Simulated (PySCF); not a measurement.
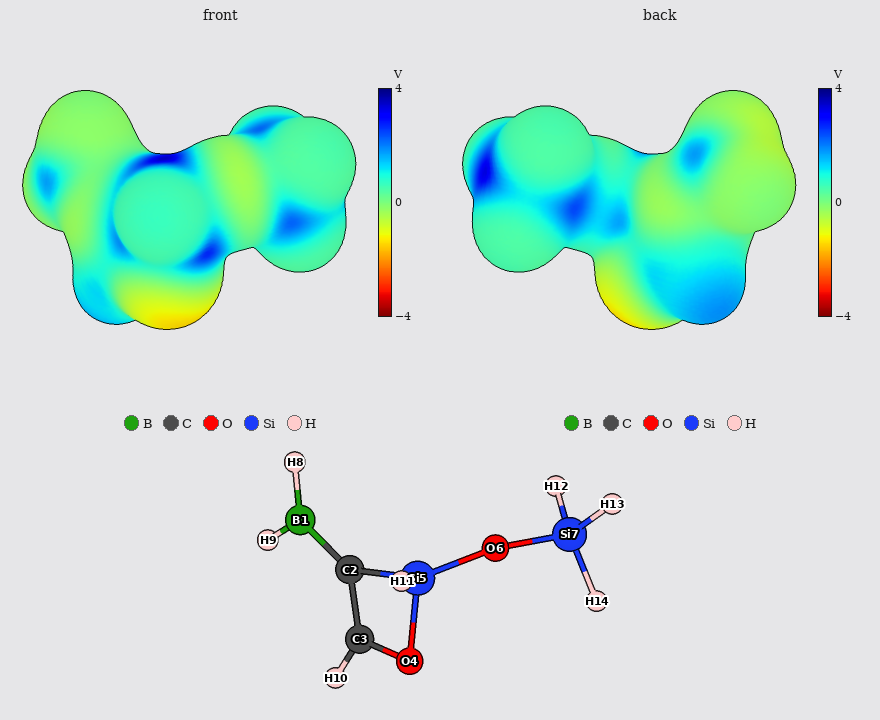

*C₂H₇BO₂Si₂. The molecular electrostatic potential painted on the density surface at 0.004 e/bohr³, seen from the front and from behind; the colour scale runs from red (negative) to blue (positive). The bare structure is drawn below in the same view.*

Geometry: GFN2-xTB.

Level of theory: CAM-B3LYP/def2-SVPD, SCF density, gas phase in PySCF 2.14.0.

The calculation's input:

```
{"job": {"kind": "uv", "xc": "CAM-B3LYP", "basis": "def2-SVPD", "nstates": 8, "ntriplets": 3}, "charge": 0, "multiplicity": 1}
B      2.279259    -0.012020     1.514620
C      1.348798     0.476979     0.425521
C      1.585819     0.756552    -0.880582
O      0.440275     1.172571    -1.465501
Si    -0.414619     1.059073     0.037882
O     -1.665999     0.059457    -0.047904
Si    -2.443532    -1.300110    -0.510573
H      1.913591    -0.080383     2.624506
H      3.371493    -0.328796     1.232556
H      2.475384     0.724744    -1.490976
H     -0.934891     2.365157     0.380393
H     -1.835222    -2.415564     0.212208
H     -3.816937    -1.026881    -0.097615
H     -2.304095    -1.451251    -1.956700
```

Run with:

```sh
OMP_NUM_THREADS=1 python probes_run.py task.json out
```

Which sites attract a positive test charge, and which a negative one?

A positive charge is drawn to the negative regions and a negative charge to the positive ones. The most negative region (about −1.4 V) lies over O4, the most positive (about +3.1 V) over Si5 and Si7. O4 is a likely acceptor of a hydrogen bond.

Run time: the TDDFT CAM-B3LYP/def2-SVPD run behind this (14 atoms in its input) took 86 s of wall time on one thread of Arm Neoverse N1, with a peak memory of 0.95 GiB. The host was shared, so the time is rough.
